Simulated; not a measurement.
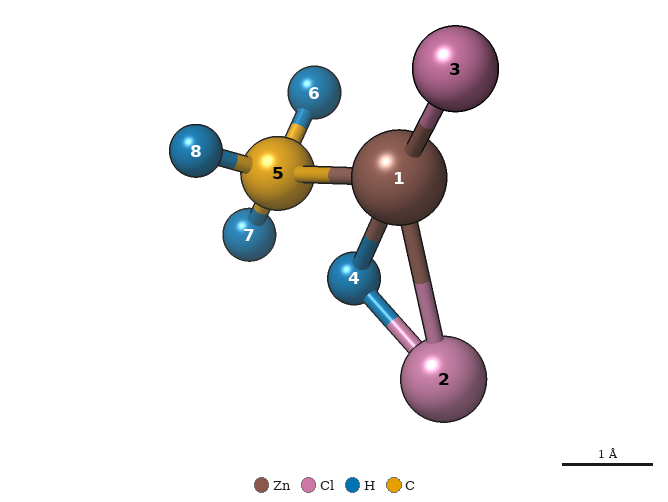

Source: calculation with the program.

The view is orthographic, and the bar gives the scale. Geometry: start.

Write Cartesian coordinates in Å in the frame of the picture: x to the right, y up, z towards the viewer, origin at the mean of the atomic positions.

```xyz
8
CH4Cl2Zn
Zn   0.70   0.19   1.02
Cl   1.19  -2.06   0.16
Cl   1.33   1.40   2.63
H    0.20  -0.93  -0.37
C   -0.65   0.23  -0.68
H   -0.24   1.13  -1.17
H   -0.97  -0.45  -1.49
H   -1.56   0.49  -0.11
```

The PBE0-D4/def2-SVP run behind this (8 atoms in its input) took 69 s of wall time on 8 threads of Intel Xeon at 2.5 GHz. The host was shared, so the time is rough. The program was a development build.
